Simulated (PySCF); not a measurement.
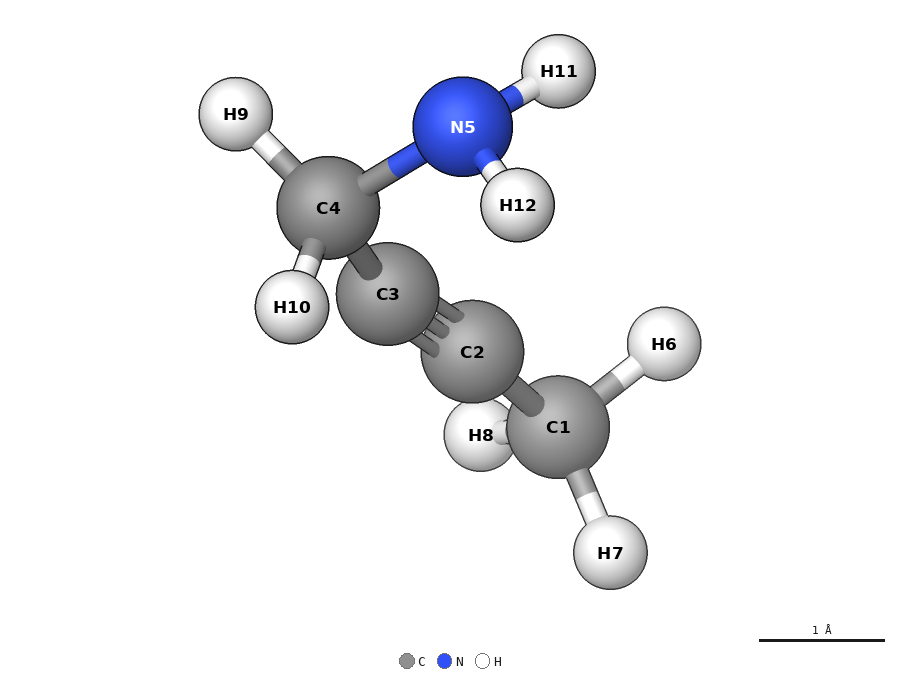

Orthographic view with a scale bar. Geometry: a frame of a GFN2-xTB molecular-dynamics simulation, not a minimum.

Reconstruct the coordinates (Å) as seen: x to the right, y up, z towards the viewer, origin at the mean of the atomic positions.

```xyz
12
C4H7N
C    0.76  -1.13  -2.00
C    0.07  -0.52  -0.90
C   -0.61  -0.06   0.00
C   -1.09   0.63   1.16
N   -0.01   1.28   1.89
H    1.61  -0.46  -2.22
H    1.18  -2.14  -1.80
H    0.13  -1.19  -2.85
H   -1.83   1.38   1.04
H   -1.38  -0.17   1.77
H    0.76   1.73   1.39
H    0.43   0.65   2.52
```

Time and hardware: the PBE0/pcSseg-1 NMR shielding run behind this (12 atoms in its input) took 28 s of wall time on one thread (processor not recorded).
